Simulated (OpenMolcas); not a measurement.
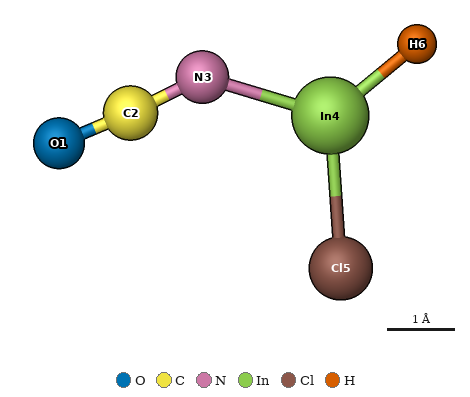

Fig. 1: The input geometry (ball-and-stick view, seen on its broad side; atoms are numbered from 1 in the order of the input). Sticks mark near contacts.

# CHClInNO: excited-state calculation (part 1 of 2)

System: CHClInNO.
Method: CASSCF/STO-3G (OpenMolcas 26.06).

The run did not end well. The geometry comes from this level: PBE0-D4/def2-TZVP.

Output
```
--- Start Module: gateway ---

                                              &GATEWAY

                       available to each process: 1.9 GB of memory, 1 thread

++    Symmetry information:
      ---------------------

                    Character Table for C1

                             E
                    a        1  x, y, xy, Rz, z, xz, Ry, yz, Rx, I
--

++    Basis set information:
      ----------------------

      Basis set label: O.STO-3G.........

      Electronic valence basis set:
      ------------------
      Associated Effective Charge   8.000000 au
      Associated Actual Charge      8.000000 au
      Nuclear Model: Point charge

      Shell  nPrim  nBasis  Cartesian Spherical Contaminant
         s       6       2        X
         p       3       1        X

      Basis set label: C.STO-3G.........

      Electronic valence basis set:
      ------------------
      Associated Effective Charge   6.000000 au
      Associated Actual Charge      6.000000 au
      Nuclear Model: Point charge

      Shell  nPrim  nBasis  Cartesian Spherical Contaminant
         s       6       2        X
         p       3       1        X

      Basis set label: N.STO-3G.........

      Electronic valence basis set:
      ------------------
      Associated Effective Charge   7.000000 au
      Associated Actual Charge      7.000000 au
      Nuclear Model: Point charge

      Shell  nPrim  nBasis  Cartesian Spherical Contaminant
         s       6       2        X
         p       3       1        X

      Basis set label: IN.STO-3G.........

      Electronic valence basis set:
      ------------------
      Associated Effective Charge  49.000000 au
      Associated Actual Charge     49.000000 au
      Nuclear Model: Point charge

      Shell  nPrim  nBasis  Cartesian Spherical Contaminant
         s      15       5        X
         p      12       4        X
         d       6       2                 X

      Basis set label: CL.STO-3G.........

      Electronic valence basis set:
      ------------------
      Associated Effective Charge  17.000000 au
      Associated Actual Charge     17.000000 au
      Nuclear Model: Point charge

      Shell  nPrim  nBasis  Cartesian Spherical Contaminant
         s       9       3        X
         p       6       2        X

      Basis set label: H.STO-3G.........

      Electronic valence basis set:
      ------------------
      Associated Effective Charge   1.000000 au
      Associated Actual Charge      1.000000 au
      Nuclear Model: Point charge

      Shell  nPrim  nBasis  Cartesian Spherical Contaminant
         s       3       1        X
--

++    Molecular structure info:
      -------------------------

                    ************************************************
                    **** Cartesian Coordinates / bohr, angstrom ****
                    ************************************************

     Center  Label                x              y              z                     x              y              z
        1      O1               3.076474      -4.384921       0.109793              1.628000      -2.320400       0.058100
        2      C2               1.694328      -2.779598       0.716773              0.896600      -1.470900       0.379300
        3      N3               0.258326      -1.184669       1.477955              0.136700      -0.626900       0.782100
        4      IN4             -1.406334       1.942449       0.059148             -0.744200       1.027900       0.031300
        5      CL5             -0.239995       2.611602      -4.104485             -0.127000       1.382000      -2.172000
        6      H6              -3.382799       3.795137       1.740816             -1.790100       2.008300       0.921200

                    ***************************************
                    *    InterNuclear Distances / bohr    *
                    ***************************************

               1 O1            2 C2            3 N3            4 IN4           5 CL5           6 H6
    1 O1       0.000000
    2 C2       2.203591        0.000000
    3 N3       4.478330        2.277125        0.000000
    4 IN4      7.754595        5.687206        3.816147        0.000000
    5 CL5      8.815352        7.486733        6.769315        4.375381        0.000000
    6 H6      10.549682        8.369769        6.174573        3.188553        6.741329        0.000000

                    *******************************************
                    *    InterNuclear Distances / angstrom    *
                    *******************************************

               1 O1            2 C2            3 N3            4 IN4           5 CL5           6 H6
    1 O1       0.000000
    2 C2       1.166090        0.000000
    3 N3       2.369830        1.205003        0.000000
    4 IN4      4.103555        3.009540        2.019418        0.000000
    5 CL5      4.664883        3.961809        3.582167        2.315352        0.000000
    6 H6       5.582651        4.429091        3.267443        1.687309        3.567358        0.000000

                    **************************************
                    *    Valence Bond Angles / degree    *
                    **************************************
                          Atom centers                 Phi
                      1 O1       2 C2       3 N3       176.26
--

            Nuclear Potential Energy            502.37108372 au

--- Stop Module: gateway /rc=_RC_ALL_IS_WELL_ ---

--- Start Module: seward ---

                                              &SEWARD

                       available to each process: 1.9 GB of memory, 1 thread

               SEWARD will generate:
                  Multipole Moment integrals up to order  2
                  Kinetic Energy integrals
                  Nuclear Attraction integrals (point charge)
                  One-Electron Hamiltonian integrals
                  Velocity integrals
                  Orbital angular momentum around ( -0.5197   1.0279  -0.5388 )
                  Velocity quadrupole around ( -0.5197   1.0279  -0.5388 )
                  Two-Electron Repulsion integrals

                   Integrals are discarded if absolute value <: 1.00E-14
                   Integral cutoff threshold is set to       <: 1.00E-16

            Nuclear Potential Energy            502.37108372 au

      Basis set specifications :
      Symmetry species         a
      Basis functions           52

--- Stop Module: seward /rc=_RC_ALL_IS_WELL_ ---

--- Start Module: rasscf ---

                                              &RASSCF

                       available to each process: 1.9 GB of memory, 1 thread

      Header of the ONEINT file:
      --------------------------

      OrdInt status: non-squared

      Cartesian coordinates in angstrom:
      -----------------------------------------------------
      No.  Label        X            Y            Z
      -----------------------------------------------------
       1   O1         1.62800000  -2.32040000   0.05810000
       2   C2         0.89660000  -1.47090000   0.37930000
       3   N3         0.13670000  -0.62690000   0.78210000
       4   IN4       -0.74420000   1.02790000   0.03130000
       5   CL5       -0.12700000   1.38200000  -2.17200000
       6   H6        -1.79010000   2.00830000   0.92120000
      -----------------------------------------------------
      Nuclear repulsion energy =  502.37108372

++    Wave function specifications:
      -----------------------------

      Number of closed shell electrons          78
      Number of electrons in active shells      10
      Max number of holes in RAS1 space          0
      Max nr of electrons in RAS3 space          0
      Number of inactive orbitals               39
      Number of active orbitals                 10
      Number of secondary orbitals               3
      Spin quantum number                      0.0
      State symmetry                             1
--

++    Orbital specifications:
      -----------------------

      Symmetry species                           1
                                                 a
      Frozen orbitals                            0
      Inactive orbitals                         39
      Active orbitals                           10
      RAS1 orbitals                              0
      RAS2 orbitals                             10
      RAS3 orbitals                              0
      Secondary orbitals                         3
      Deleted orbitals                           0
      Number of basis functions                 52
--

++    CI expansion specifications:
      ----------------------------

      Number of CSFs                         19404
      Number of spin combinations            31878
      Number of determinants                 63504
      Number of root(s) required                 6
      Root chosen for geometry opt.              6
      CI roots used                              1     2     3     4     5     6
      weights                                0.167 0.167 0.167 0.167 0.167 0.167
      highest root included in the CI            6
      max. size of the explicit Hamiltonian    200
--

++    Optimization specifications:
      ----------------------------

      RASSCF algorithm: Conventional
      Maximum number of macro iterations       200
      Maximum number of SX iterations          100
      Threshold for RASSCF energy            1.000E-08
      Threshold for max MO rotation          1.000E-01
      Threshold for max BLB element          1.000E-04
      Level shift parameter                  5.000E-01
      Make Quasi-Newton update
--

      The MO-coefficients are taken from the file:
      step1.ScfOrb
      Title: SCF orbitals

      Total molecular charge    0.00

      ************************************************************************************************************************
      *                                            Wave function control section                                             *
      ************************************************************************************************************************

                                         RASSCF iterations: Energy and convergence statistics
                                         ----------------------------------------------------

          iter iter root      energy       change     param      element    value   shift minimum  type update hh:mm:ss
 Nr of preliminary CI iterations:   9
      Total energies have been shifted. Add                -6000.00 au
        1   1   40    0  -302.95548266    0.00E+00  -1.85E-01*  28  52 1  3.63E-02*  0.31   0.00    SX    NO    0:00:01
        2   5   17    0  -302.96803472   -1.26E-02* -1.09E-01*  37  48 1 -1.93E-02*  0.31   0.00    SX    NO    0:00:00
        3   5   24    0  -302.97259371   -4.56E-03*  9.93E-02   37  43 1 -8.31E-03*  0.32   0.00    SX    NO    0:00:00
        4   6   11    0  -302.97506118   -2.47E-03* -8.11E-02   37  43 1 -7.14E-03*  0.33   0.00    SX    NO    0:00:00
        5   6   12    0  -302.97649848   -1.44E-03* -9.20E-02   37  43 1 -5.96E-03*  0.33   2.50    LS   YES    0:00:00
        6   6   12    0  -302.97762101   -1.12E-03* -8.61E-02   37  43 1 -4.24E-03*  0.34   2.21    LS   YES    0:00:00
        7   6   12    0  -302.97809800   -4.77E-04* -3.80E-02   37  48 1  4.27E-03*  0.34   1.29    QN   YES    0:00:00
        8   7   12    0  -302.97836610   -2.68E-04* -4.84E-02   35  51 1  3.71E-03*  0.34   2.50    LS   YES    0:00:00
        9   8   11    0  -302.97849453   -1.28E-04* -2.56E-02   35  51 1  3.67E-03*  0.34   1.03    QN   YES    0:00:01
       10   7   12    0  -302.97863623   -1.42E-04* -3.42E-02   44  50 1 -1.41E-03*  0.34   2.50    LS   YES    0:00:00
       11   8   12    0  -302.97871836   -8.21E-05*  3.97E-02   27  51 1  2.97E-03*  0.34   1.18    QN   YES    0:00:01
       12   8   12    0  -302.97889786   -1.80E-04*  4.92E-02   35  51 1 -3.62E-03*  0.33   2.50    LS   YES    0:00:01
       13   8   12    0  -302.97915631   -2.58E-04*  5.85E-02   35  51 1 -5.02E-03*  0.33   2.50    LS   YES    0:00:01
       14   8   14    0  -302.97952019   -3.64E-04*  1.16E-01*  35  51 1 -6.65E-03*  0.33   2.50    QN   YES    0:00:01
       15   8   12    0  -302.97872071    7.99E-04*  8.45E-02   35  51 1 -4.64E-03*  0.33  -0.50    LS   YES    0:00:01
       16   7   13    0  -302.97925234   -5.32E-04*  8.67E-02   35  51 1 -5.87E-03*  0.33   2.50    LS   YES    0:00:01
       17   7   14    0  -302.98006917   -8.17E-04*  1.53E-01*  35  51 1 -7.65E-03*  0.32   2.50    QN   YES    0:00:01
       18   8   12    0  -302.97892168    1.15E-03*  1.03E-01*  35  51 1 -4.89E-03*  0.33  -0.50    LS   YES    0:00:01
       19   7   14    0  -302.97961230   -6.91E-04*  1.01E-01*  35  51 1 -6.58E-03*  0.32   2.50    LS   YES    0:00:01
       20   7   14    0  -302.98057027   -9.58E-04*  1.58E-01*  35  51 1 -8.71E-03*  0.32   2.50    QN   YES    0:00:01
       21   7   13    0  -302.97892406    1.65E-03*  1.05E-01*  35  51 1 -6.91E-03*  0.33  -0.50    LS   YES    0:00:01
       22   7   14    0  -302.97991536   -9.91E-04*  1.01E-01*  35  51 1 -7.94E-03*  0.32   2.50    LS   YES    0:00:01
       23   7   14    0  -302.98118454   -1.27E-03*  2.02E-01*  35  51 1 -9.35E-03*  0.31   2.50    QN   YES    0:00:01
       24   7   13    0  -302.97899837    2.19E-03*  1.23E-01*  35  51 1 -7.35E-03*  0.33  -0.50    LS   YES    0:00:01
       25   7   14    0  -302.98017767   -1.18E-03*  1.12E-01*  35  51 1 -8.40E-03*  0.32   2.50    LS   YES    0:00:01
       26   7   14    0  -302.98157652   -1.40E-03* -1.96E-01*  35  51 1 -9.74E-03*  0.31   2.50    QN   YES    0:00:01
       27   7   13    0  -302.97830828    3.27E-03* -1.60E-01*  35  51 1 -1.08E-02*  0.33  -0.50    QN   YES    0:00:01
       28   7   12    0  -302.98067277   -2.36E-03* -1.79E-01*  37  48 1  1.03E-02*  0.31   0.84    QN   YES    0:00:01
       29   7   13    0  -302.97898389    1.69E-03* -1.11E-01*  37  48 1  6.08E-03*  0.33  -0.50    LS   YES    0:00:01
       30   7   14    0  -302.97983790   -8.54E-04* -1.03E-01*  37  48 1  8.65E-03*  0.32   2.50    LS   YES    0:00:01
       31   7   16    0  -302.98110083   -1.26E-03* -1.63E-01*  37  48 1  1.11E-02*  0.31   2.50    QN   YES    0:00:01
       32   7   13    0  -302.97940953    1.69E-03* -1.04E-01*  37  48 1  7.06E-03*  0.33  -0.50    LS   YES    0:00:01
       33   7   12    0  -302.98038006   -9.71E-04* -9.84E-02   37  48 1  9.58E-03*  0.32   2.50    LS   YES    0:00:01
       34   7   16    0  -302.98157295   -1.19E-03* -1.93E-01*  37  48 1  1.20E-02*  0.31   2.50    QN   YES    0:00:01
       35   8   12    0  -302.97902974    2.54E-03* -1.18E-01*  37  48 1  1.26E-02*  0.33  -0.50    LS   YES    0:00:01
       36   7   12    0  -302.98043342   -1.40E-03* -1.08E-01*  37  48 1  1.22E-02*  0.32   2.50    LS   YES    0:00:00
       37   7   20    0  -302.98202483   -1.59E-03* -2.37E-01*  37  48 1  1.20E-02*  0.31   2.50    QN   YES    0:00:01
       38   8   13    0  -302.97887475    3.15E-03* -1.30E-01*  37  48 1  1.04E-02*  0.33  -0.50    LS   YES    0:00:01
       39   7   12    0  -302.98036609   -1.49E-03* -1.13E-01*  37  48 1  1.12E-02*  0.32   2.50    LS   YES    0:00:00
       40   7   20    0  -302.98205310   -1.69E-03* -2.28E-01*  37  48 1  1.20E-02*  0.31   2.50    QN   YES    0:00:01
       41   8   14    0  -302.97883128    3.22E-03* -1.26E-01*  37  48 1  1.18E-02*  0.33  -0.50    LS   YES    0:00:01
       42   7   12    0  -302.98041617   -1.58E-03* -1.10E-01*  37  48 1  1.18E-02*  0.32   2.50    LS   YES    0:00:00
       43   7   20    0  -302.98212900   -1.71E-03*  2.30E-01*  37  48 1  1.20E-02*  0.31   2.50    QN   YES    0:00:00
       44   8   13    0  -302.97868162    3.45E-03*  1.25E-01*  37  48 1  1.15E-02*  0.33  -0.50    LS   YES    0:00:01
       45   7   12    0  -302.98034119   -1.66E-03*  1.08E-01*  37  48 1  1.17E-02*  0.32   2.50    LS   YES    0:00:00
       46   7   20    0  -302.98209831   -1.76E-03* -2.20E-01*  37  48 1  1.20E-02*  0.31   2.50    QN   YES    0:00:00
       47   8   13    0  -302.97870818    3.39E-03* -1.20E-01*  37  48 1  1.10E-02*  0.33  -0.50    LS   YES    0:00:01
       48   7   12    0  -302.98036492   -1.66E-03* -1.04E-01*  37  48 1  1.15E-02*  0.32   2.50    LS   YES    0:00:00
       49   7   20    0  -302.98208837   -1.72E-03*  2.14E-01*  37  48 1  1.20E-02*  0.31   2.50    QN   YES    0:00:00
       50   8   13    0  -302.97858882    3.50E-03*  1.16E-01*  37  48 1  1.15E-02*  0.33  -0.50    LS   YES    0:00:01
       51   7   12    0  -302.98031184   -1.72E-03*  1.00E-01*  37  48 1  1.16E-02*  0.32   2.50    LS   YES    0:00:00
       52   7   20    0  -302.98206482   -1.75E-03* -2.07E-01*  37  48 1  1.20E-02*  0.31   2.50    QN   YES    0:00:00
       53   8   13    0  -302.97859342    3.47E-03* -1.12E-01*  37  48 1  1.08E-02*  0.34  -0.50    LS   YES    0:00:01
       54   7   12    0  -302.98030625   -1.71E-03* -9.68E-02   37  48 1  1.13E-02*  0.32   2.50    LS   YES    0:00:00
       55   8   20    0  -302.98203336   -1.73E-03* -1.99E-01*  37  48 1  1.20E-02*  0.31   2.50    QN   YES    0:00:01
       56   8   13    0  -302.97851648    3.52E-03* -1.08E-01*  37  48 1  1.12E-02*  0.34  -0.50    LS   YES    0:00:01
```

Cost: the OpenMolcas run behind this (6 atoms in its input) was stopped at its time limit after 3.5 min of wall time on one thread of Intel Xeon 6975P-C (Granite Rapids). The command was `pymolcas step2.input > step2.log`. The host was shared, so the time is rough.
